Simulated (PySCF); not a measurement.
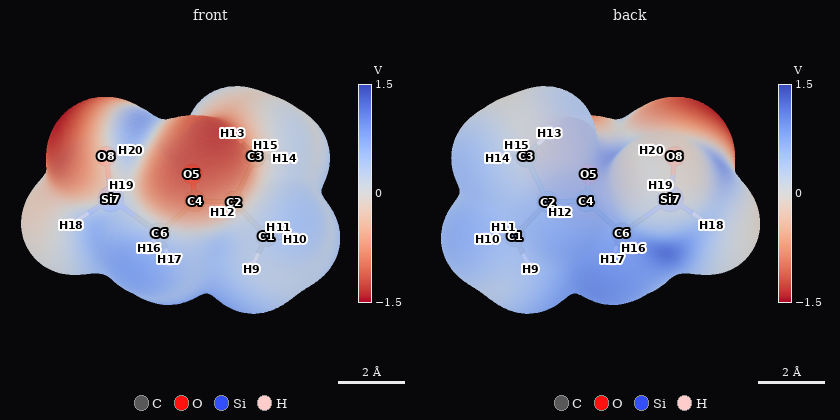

Figure 1: C5H12O2Si (SMILES CC(C)C(=O)C[SiH2]O). The electrostatic potential painted on the density surface at 0.001 e/bohr³, seen from the front and from behind; red is negative and blue positive.

Geometry: GFN2-xTB.

The calculation used PBE0/pcSseg-1, SCF density, gas phase, non-relativistic (PySCF).

Input

```
{"job": {"kind": "nmr", "xc": "PBE0", "basis": "pcSseg-1"}, "charge": 0, "multiplicity": 1}
C     -2.014981     1.029708    -0.477680
C     -1.086689     0.045134     0.242418
C     -1.380488     0.010323     1.738505
C      0.342335     0.486812    -0.023332
O      0.965459     1.170800     0.768844
C      0.962658    -0.015347    -1.267431
Si     2.257915    -1.322259    -0.680577
O      3.062069    -0.668125     0.554470
H     -1.803666     1.054015    -1.544879
H     -3.053328     0.738514    -0.336178
H     -1.878509     2.031295    -0.075512
H     -1.226623    -0.952413    -0.187246
H     -0.752155    -0.729095     2.230338
H     -2.423032    -0.242528     1.916172
H     -1.171107     0.981779     2.179483
H      1.522391     0.781005    -1.754100
H      0.238881    -0.428721    -1.960921
H      3.199900    -1.567587    -1.764204
H      1.538918    -2.521209    -0.249296
H      2.694904     0.128577     0.956587
```

Launched as:

```sh
OMP_NUM_THREADS=1 python probes_run.py task.json out
```

Describe the electrostatic potential map.

The most negative region (about −1.4 V) lies over O8, the most positive (about +1.1 V) over Si7. O8 is a likely acceptor of a hydrogen bond.

What dipole moment does the calculation give?

Its dipole moment is 3.32 D.

Run time: the PBE0/pcSseg-1 NMR shielding run behind this (20 atoms in its input) took 50 s (wall time) on one thread of Arm Neoverse V1, with a peak memory of 0.92 GiB. The host was shared with other jobs.
